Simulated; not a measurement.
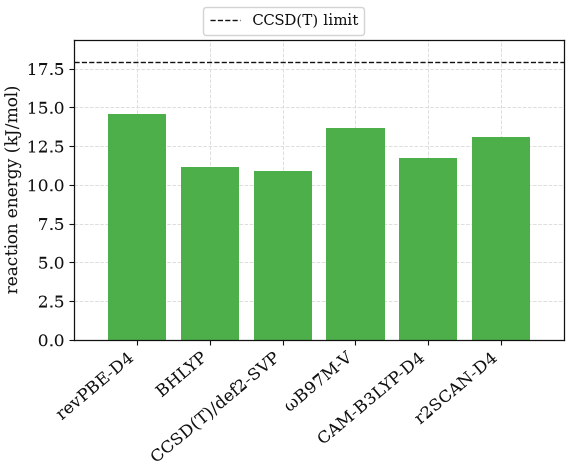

Electronic reaction energy of C₄H₁₀Sn (C[CH2][Sn][CH2]C) [singlet] + C₂H₈N₂ (CC(N)N) → C₃H₁₀N₂ (CNC(C)N) + C₃H₈Sn (C[CH2][Sn][CH3]) [singlet] (SMILES in brackets) at several levels (functionals in def2-TZVPP unless a basis is named), isolated molecules at PBE0-D4 triple-zeta geometries, minima by their frequencies, no zero-point or thermal terms. The line is frozen-core CCSD(T) at the basis limit (MP2 extrapolated from triple and quadruple zeta, plus CCSD(T) less MP2 in a smaller set). No dispersion term is added to BHLYP. The distance of CCSD(T)/def2-SVP to the limit includes basis error. Core potentials past Kr.

**Which level comes closest to the line (CCSD(T) limit), and which misses most?**

Closest revPBE-D4 (14.5 kJ/mol), against 17.9 kJ/mol; farthest CCSD(T)/def2-SVP (10.9 kJ/mol).

**What do zero-point energy and temperature add?**

Zero-point change −3.7 kJ/mol; at 298.15 K and 1 bar the CCSD(T) limit plus thermal terms gives an enthalpy of reaction of 14.5 and a free energy of 13.0 kJ/mol (harmonic PBE0-D4 modes, ideal gas).

Note: outer-core shells are correlated without core-valence functions, which makes the correlated values less sure; spin-orbit coupling is left out, and with Sn it can shift these values; one conformer of each flexible molecule.
